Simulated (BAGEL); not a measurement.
**MgBrCl (SMILES [Cl][Mg][Br]): a chain of runs**

Aim: a series of 11 runs (HF/def2-SV(P), HF/def2-SVP, HF/def2-SVPD, HF/def2-TZVP, HF/def2-TZVPP, HF/def2-TZVPPD, HF/6-31G*) of MgBrCl. 

Program for the calculation: BAGEL 1.2.2.

**1. The structure to begin with**

MgBrCl: 3 atoms, total charge 0, spin state singlet. SMILES: `[Cl][Mg][Br]`. The shape is that of a PBE0-D4/def2-TZVP optimisation. The run starts from this shape.

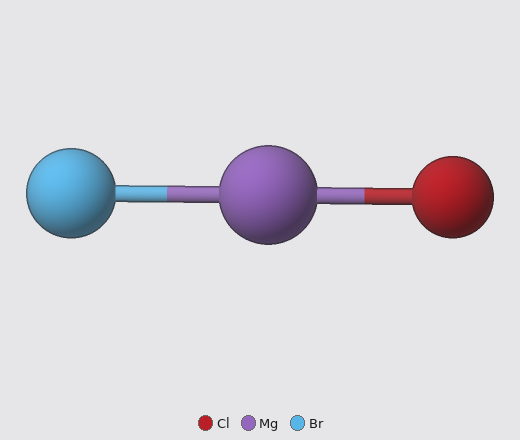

The structure, seen from a chosen angle (chlorine red, magnesium purple, bromine blue).

**2. A geometry optimisation at HF/def2-SV(P) (density fitting with tzvpp-jkfit, property bond length) (run 1)**

Contents of hf.json:

```json
{ "bagel" : [

{
  "title" : "molecule",
  "basis" : "def2-sv_p_.json",
  "df_basis" : "tzvpp-jkfit",
  "angstrom" : true,
  "geometry" : [
    { "atom" : "Cl", "xyz" : [       0.860600,       1.907700,       0.671400 ] },
    { "atom" : "Mg", "xyz" : [       0.013600,       0.022500,       0.010200 ] },
    { "atom" : "Br", "xyz" : [      -0.885000,      -1.995100,      -0.694800 ] }
  ]
},

{
  "title" : "optimize",
  "internal" : false,
  "maxiter" : 40,
  "method" : [
    { "title" : "hf" }
  ]
}

]}
```

The basis set def2-SV(P) is read from a file made from the Basis Set Exchange's data (not shown).

Run with:

```sh
$ BAGEL_NUM_THREADS=1 BAGEL hf.json > hf.out
```

The program printed:

```text
* using 1 threads per process

  ===============================================================
  ===============================================================

  *** Geometry ***

  { "atom" : "Cl", "xyz" : [      1.626298,      3.605031,      1.268762 ] },
  { "atom" : "Mg", "xyz" : [      0.025700,      0.042519,      0.019275 ] },
  { "atom" : "Br", "xyz" : [     -1.672408,     -3.770193,     -1.312982 ] },

  Number of auxiliary basis functions:      506

  Since a DF basis is specified, we compute 2- and 3-index integrals:
    o Being stored without compression. Storage requirement is 0.019 GB

  Number of basis functions:       68
  Number of electrons      :       64

    * METHOD: MOLECULE                             0.35

[... 15 lines left out ...]
    * SCF iteration converged.
[... 1 line left out ...]
    * Permanent dipole moment:
[... 18 lines left out ...]
  === Convergence status ===

                         Maximum     Tolerance   Converged?
  * Gradient            0.007264      0.000010           No
  * Displacement        0.007263      0.000040           No
  * Energy change   -3231.164072      0.000001           No

  *** Geometry optimization started ***
     iter         energy               grad rms       time

      1      -3231.16407184          0.00368283        3.74
      2      -3231.16418438          0.00311773        3.26
      3      -3231.16448871          0.00079783        3.43
[... 4 lines of this table left out ...]
      8      -3231.16449889          0.00000011        3.15

  *** Geometry ***

  { "atom" : "Cl", "xyz" : [      1.654242,      3.667467,      1.290624 ] },
  { "atom" : "Mg", "xyz" : [      0.037210,      0.054438,      0.025514 ] },
  { "atom" : "Br", "xyz" : [     -1.689926,     -3.804606,     -1.325739 ] },

    * METHOD: OPTIMIZE                            26.30

  ===============================================================
```

It took 27 s on 1 thread of Arm Neoverse N1, shared host; peak memory 0.2 GiB.

The path in brief:

| step | energy from the first frame kept (eV) | largest force (eV/Å) |
| --- | --- | --- |
| 0 | 0.0000 | 0.4291 |
| 1 | -0.0031 | 0.3520 |
| 2 | -0.0113 | 0.0946 |
| 3 | -0.0115 | 0.0589 |
| 4 | -0.0116 | 0.0040 |
| 5 | -0.0116 | 0.0026 |
| 6 | -0.0116 | 0.0018 |
| 7 | -0.0116 | 0.0000 |

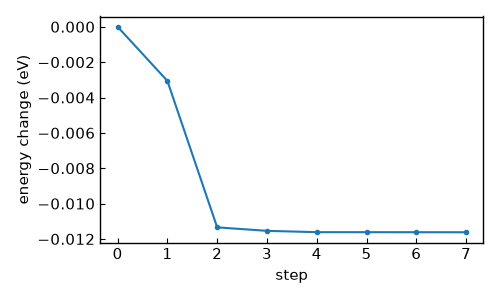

Energy along the run.

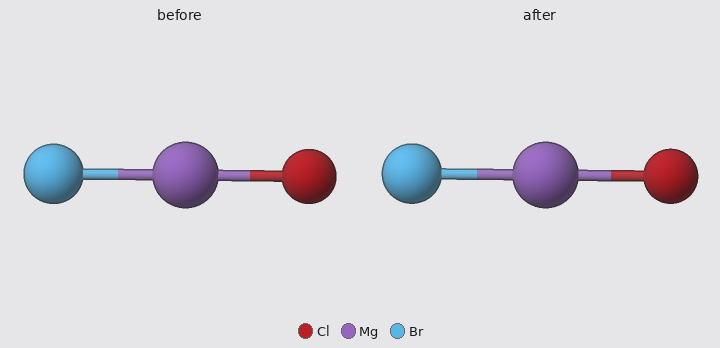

Before and after, at one scale.

After the run. Bond lengths: Cl1–Mg2 2.199 Å, Mg2–Br3 2.349 Å. Angles: Cl1–Mg2–Br3 180.0°.

**3. A structure relaxation at HF/def2-SVP (density fitting with tzvpp-jkfit, property bond length) (run 2)**

Contents of job.json:

```json
{ "bagel" : [

{
  "title" : "molecule",
  "basis" : "svp",
  "df_basis" : "tzvpp-jkfit",
  "angstrom" : true,
  "geometry" : [
    { "atom" : "Cl", "xyz" : [       0.860600,       1.907700,       0.671400 ] },
    { "atom" : "Mg", "xyz" : [       0.013600,       0.022500,       0.010200 ] },
    { "atom" : "Br", "xyz" : [      -0.885000,      -1.995100,      -0.694800 ] }
  ]
},

{
  "title" : "optimize",
  "internal" : false,
  "maxiter" : 40,
  "method" : [
    {
      "title" : "hf"
    }
  ]
}

]}
```

Run with:

```sh
$ BAGEL_NUM_THREADS=1 BAGEL job.json > job.out
```

The program printed:

```text
* using 1 threads per process

  ===============================================================
  ===============================================================

  *** Geometry ***

  { "atom" : "Cl", "xyz" : [      1.626298,      3.605031,      1.268762 ] },
  { "atom" : "Mg", "xyz" : [      0.025700,      0.042519,      0.019275 ] },
  { "atom" : "Br", "xyz" : [     -1.672408,     -3.770193,     -1.312982 ] },

  Number of auxiliary basis functions:      506

  Since a DF basis is specified, we compute 2- and 3-index integrals:
    o Being stored without compression. Storage requirement is 0.019 GB

  Number of basis functions:       68
  Number of electrons      :       64

    * METHOD: MOLECULE                             0.35

[... 15 lines left out ...]
    * SCF iteration converged.
[... 1 line left out ...]
    * Permanent dipole moment:
[... 18 lines left out ...]
  === Convergence status ===

                         Maximum     Tolerance   Converged?
  * Gradient            0.007264      0.000010           No
  * Displacement        0.007263      0.000040           No
  * Energy change   -3231.164072      0.000001           No

  *** Geometry optimization started ***
     iter         energy               grad rms       time

      1      -3231.16407184          0.00368283        3.75
      2      -3231.16418438          0.00311773        3.26
      3      -3231.16448871          0.00079783        3.44
[... 4 lines of this table left out ...]
      8      -3231.16449889          0.00000012        3.15

  *** Geometry ***

  { "atom" : "Cl", "xyz" : [      1.654242,      3.667467,      1.290624 ] },
  { "atom" : "Mg", "xyz" : [      0.037210,      0.054438,      0.025514 ] },
  { "atom" : "Br", "xyz" : [     -1.689926,     -3.804606,     -1.325739 ] },

    * METHOD: OPTIMIZE                            26.29

  ===============================================================
```

Run time: 27 s. Hardware: 1 thread of Arm Neoverse N1, shared host; peak memory 0.2 GiB.

Step by step:

| step | energy from the first frame kept (eV) | largest force (eV/Å) |
| --- | --- | --- |
| 0 | 0.0000 | 0.4291 |
| 1 | -0.0031 | 0.3520 |
| 2 | -0.0113 | 0.0946 |
| 3 | -0.0115 | 0.0589 |
| 4 | -0.0116 | 0.0040 |
| 5 | -0.0116 | 0.0026 |
| 6 | -0.0116 | 0.0018 |
| 7 | -0.0116 | 0.0000 |

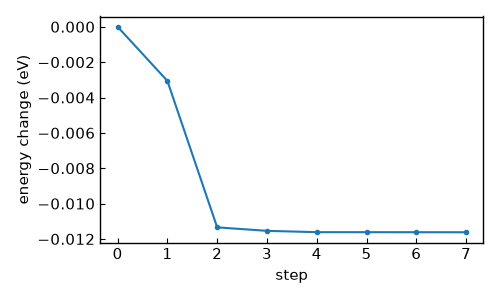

Energy along the run.

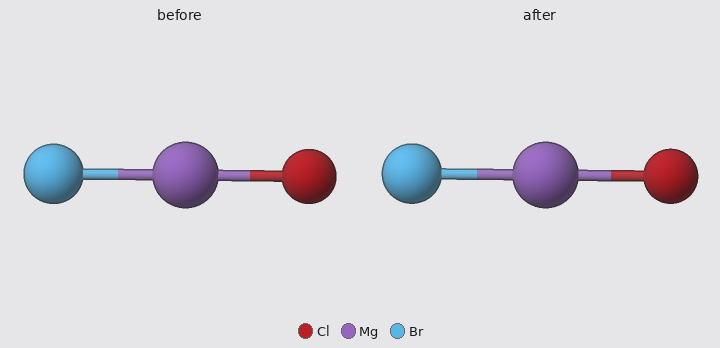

Before and after, at one scale.

After the run. Bond lengths: Cl1–Mg2 2.199 Å, Mg2–Br3 2.349 Å. Angles: Cl1–Mg2–Br3 180.0°.

Runs 3 to 8 aren't shown in full; the table further down has their settings and results.

**4. A geometry optimisation at HF/6-31G(d) (density fitting with qzvpp-jkfit, spherical functions, property bond length) (run 9)**

Contents of hf.json:

```json
{ "bagel": [

{
  "title": "molecule",
  "basis": "6-31gs.json",
  "df_basis": "qzvpp-jkfit",
  "angstrom": true,
  "geometry": [
    { "atom": "Cl", "xyz": [       0.860600,       1.907700,       0.671400 ] },
    { "atom": "Mg", "xyz": [       0.013600,       0.022500,       0.010200 ] },
    { "atom": "Br", "xyz": [      -0.885000,      -1.995100,      -0.694800 ] }
  ]
},

{
  "title": "optimize",
  "internal": false,
  "maxiter": 40,
  "method": [
    {
      "title": "hf",
      "thresh": 1.0e-6
    }
  ]
}

]}
```

The basis set 6-31G* is read from a file made from the Basis Set Exchange's data (not shown).

Run with:

```sh
$ BAGEL_NUM_THREADS=1 BAGEL hf.json > hf.out
```

The program printed:

```text
* using 1 threads per process

  ===============================================================
  ===============================================================

  *** Geometry ***

  { "atom" : "Cl", "xyz" : [      1.626298,      3.605031,      1.268762 ] },
  { "atom" : "Mg", "xyz" : [      0.025700,      0.042519,      0.019275 ] },
  { "atom" : "Br", "xyz" : [     -1.672408,     -3.770193,     -1.312982 ] },

  Number of auxiliary basis functions:      506

  Since a DF basis is specified, we compute 2- and 3-index integrals:
    o Being stored without compression. Storage requirement is 0.019 GB

  Number of basis functions:       68
  Number of electrons      :       64

    * METHOD: MOLECULE                             0.43

[... 15 lines left out ...]
    * SCF iteration converged.
[... 1 line left out ...]
    * Permanent dipole moment:
[... 18 lines left out ...]
  === Convergence status ===

                         Maximum     Tolerance   Converged?
  * Gradient            0.005557      0.000010           No
  * Displacement        0.005557      0.000040           No
  * Energy change   -3231.348780      0.000001           No

  *** Geometry optimization started ***
     iter         energy               grad rms       time

      1      -3231.34877988          0.00266432        5.16
      2      -3231.34883811          0.00220779        4.84
      3      -3231.34898014          0.00085930        5.08
[... 5 lines of this table left out ...]
      9      -3231.34899282          0.00000142        4.66

  *** Geometry ***

  { "atom" : "Cl", "xyz" : [      1.646208,      3.649516,      1.284339 ] },
  { "atom" : "Mg", "xyz" : [      0.033052,      0.046472,      0.022526 ] },
  { "atom" : "Br", "xyz" : [     -1.684599,     -3.793155,     -1.321662 ] },

    * METHOD: OPTIMIZE                            43.51

  ===============================================================
```

It took 44 s on 1 thread of Arm Neoverse N1, shared host; peak memory 0.21 GiB.

Step by step:

| step | energy from the first frame kept (eV) | largest force (eV/Å) |
| --- | --- | --- |
| 0 | 0.0000 | 0.3281 |
| 1 | -0.0016 | 0.2638 |
| 2 | -0.0054 | 0.0984 |
| 3 | -0.0057 | 0.0587 |
| 4 | -0.0058 | 0.0031 |
| 5 | -0.0058 | 0.0024 |
| 6 | -0.0058 | 0.0037 |
| 7 | -0.0058 | 0.0017 |
| 8 | -0.0058 | 0.0002 |

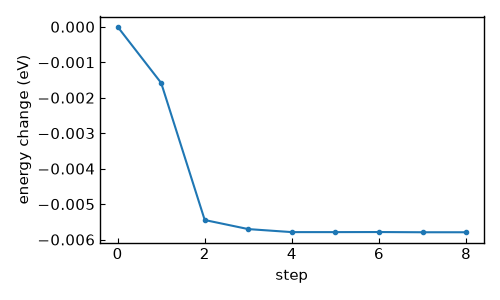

Energy along the run.

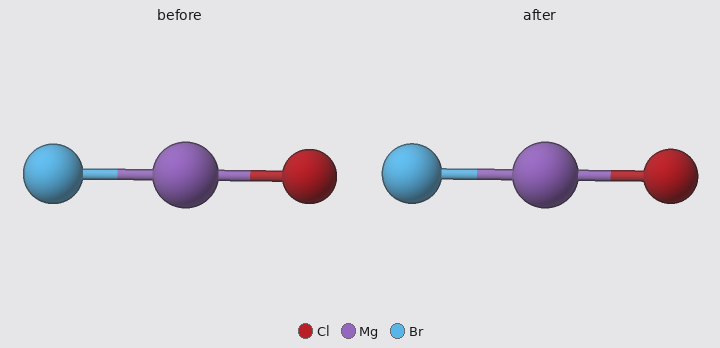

Before and after, at one scale.

After the run. Bond lengths: Cl1–Mg2 2.193 Å, Mg2–Br3 2.337 Å. Angles: Cl1–Mg2–Br3 180.0°.

Run 10 isn't shown in full; the table further down has it.

**5. A geometry optimisation at HF/6-31G(d) (density fitting with qzvpp-jkfit, spherical functions, property bond length) (run 11)**

Contents of input.json:

```json
{ "bagel" : [

{
  "title" : "molecule",
  "basis" : "6-31gs.json",
  "df_basis" : "qzvpp-jkfit",
  "angstrom" : "true",
  "geometry" : [
    { "atom" : "Cl", "xyz" : [       0.860600,       1.907700,       0.671400 ] },
    { "atom" : "Mg", "xyz" : [       0.013600,       0.022500,       0.010200 ] },
    { "atom" : "Br", "xyz" : [      -0.885000,      -1.995100,      -0.694800 ] }
  ]
},

{
  "title" : "optimize",
  "opttype" : "energy",
  "internal" : "false",
  "maxiter" : 40,
  "method" : [
    { "title" : "hf", "thresh" : 1.0e-10 }
  ]
}

]}
```

The basis set 6-31G* is read from a file made from the Basis Set Exchange's data (not shown).

Run with:

```sh
$ BAGEL_NUM_THREADS=1 BAGEL input.json > input.out
```

The program printed:

```text
* using 1 threads per process

  ===============================================================
  ===============================================================

  *** Geometry ***

  { "atom" : "Cl", "xyz" : [      1.626298,      3.605031,      1.268762 ] },
  { "atom" : "Mg", "xyz" : [      0.025700,      0.042519,      0.019275 ] },
  { "atom" : "Br", "xyz" : [     -1.672408,     -3.770193,     -1.312982 ] },

  Number of auxiliary basis functions:      506

  Since a DF basis is specified, we compute 2- and 3-index integrals:
    o Being stored without compression. Storage requirement is 0.019 GB

  Number of basis functions:       68
  Number of electrons      :       64

    * METHOD: MOLECULE                             0.43

[... 15 lines left out ...]
    * SCF iteration converged.
[... 1 line left out ...]
    * Permanent dipole moment:
[... 18 lines left out ...]
  === Convergence status ===

                         Maximum     Tolerance   Converged?
  * Gradient            0.005556      0.000010           No
  * Displacement        0.005555      0.000040           No
  * Energy change   -3231.348780      0.000001           No

  *** Geometry optimization started ***
     iter         energy               grad rms       time

      1      -3231.34877988          0.00266380        5.91
      2      -3231.34883811          0.00220835        5.49
      3      -3231.34898017          0.00086107        5.58
[... 4 lines of this table left out ...]
      8      -3231.34899282          0.00000003        5.40

  *** Geometry ***

  { "atom" : "Cl", "xyz" : [      1.646202,      3.649503,      1.284334 ] },
  { "atom" : "Mg", "xyz" : [      0.033535,      0.046227,      0.022639 ] },
  { "atom" : "Br", "xyz" : [     -1.684761,     -3.793065,     -1.321698 ] },

    * METHOD: OPTIMIZE                            43.99

  ===============================================================
```

Run time: 45 s. Hardware: 1 thread of Arm Neoverse N1, shared host; peak memory 0.21 GiB.

The path in brief:

| step | energy from the first frame kept (eV) | largest force (eV/Å) |
| --- | --- | --- |
| 0 | 0.0000 | 0.3280 |
| 1 | -0.0016 | 0.2639 |
| 2 | -0.0054 | 0.0988 |
| 3 | -0.0057 | 0.0581 |
| 4 | -0.0058 | 0.0031 |
| 5 | -0.0058 | 0.0025 |
| 6 | -0.0058 | 0.0013 |
| 7 | -0.0058 | 0.0000 |

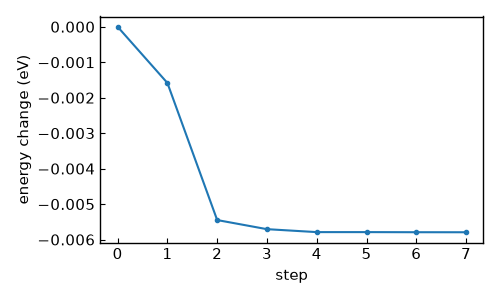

Energy along the run.

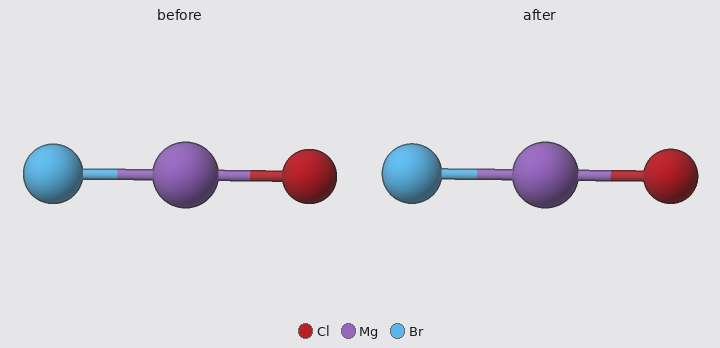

Before and after, at one scale.

After the run. Bond lengths: Cl1–Mg2 2.193 Å, Mg2–Br3 2.337 Å. Angles: Cl1–Mg2–Br3 180.0°.

**6. All runs side by side**

| run | level | integral approximation | SCF convergence threshold | energy (Eh) | wall time |
| --- | --- | --- | --- | --- | --- |
| 1 | HF/def2-SV(P) (density fitting with tzvpp-jkfit, property bond length) | tzvpp-jkfit | – | -3231.164499 | 27 s |
| 2 | HF/def2-SVP (density fitting with tzvpp-jkfit, property bond length) | tzvpp-jkfit | – | -3231.164499 | 27 s |
| 3 | HF/def2-SVPD (density fitting with tzvpp-jkfit, property bond length) | tzvpp-jkfit | – | -3231.173610 | 35 s |
| 4 | HF/def2-TZVP (density fitting with tzvpp-jkfit, property bond length) | tzvpp-jkfit | – | -3231.707437 | 48 s |
| 5 | HF/def2-TZVPP (density fitting with tzvpp-jkfit, property bond length) | tzvpp-jkfit | – | -3231.707481 | 49 s |
| 6 | HF/def2-TZVPPD (density fitting with tzvpp-jkfit, property bond length) | tzvpp-jkfit | – | -3231.708376 | 59 s |
| 7 | HF/6-31G* (density fitting with qzvpp-jkfit, spherical functions, property bond length) | qzvpp-jkfit | 0.0001 | timeout | 2.5 min |
| 8 | HF/6-31G* (density fitting with qzvpp-jkfit, spherical functions, property bond length) | qzvpp-jkfit | 1e-05 | -3231.348993 | 66 s |
| 9 | HF/6-31G* (density fitting with qzvpp-jkfit, spherical functions, property bond length) | qzvpp-jkfit | 1e-06 | -3231.348993 | 44 s |
| 10 | HF/6-31G* (density fitting with qzvpp-jkfit, spherical functions, property bond length) | qzvpp-jkfit | 1e-08 | -3231.348993 | 42 s |
| 11 | HF/6-31G* (density fitting with qzvpp-jkfit, spherical functions, property bond length) | qzvpp-jkfit | 1e-10 | -3231.348993 | 45 s |

Convergence of the total energy of singlet MgBrCl with the SCF convergence threshold, against the last point:

| SCF convergence threshold | from the last (mEh) | wall time |
| --- | --- | --- |
| 1e-05 Eh | +0.000 | 66 s |
| 1e-06 Eh | +0.000 | 44 s |
| 1e-08 Eh | -0.000 | 42 s |
| 1e-10 Eh | +0.000 | 45 s |

**7. Results**

```
                                  quantity           value
run 11, HF/6-31G*: total energy at the end  -3231.34899 Eh
```

What this shows: Over the runs the total energy spans 14.800 eV. All runs together took 9.9 min, the longest 2.5 min. 1 of the 11 runs gave no usable result.
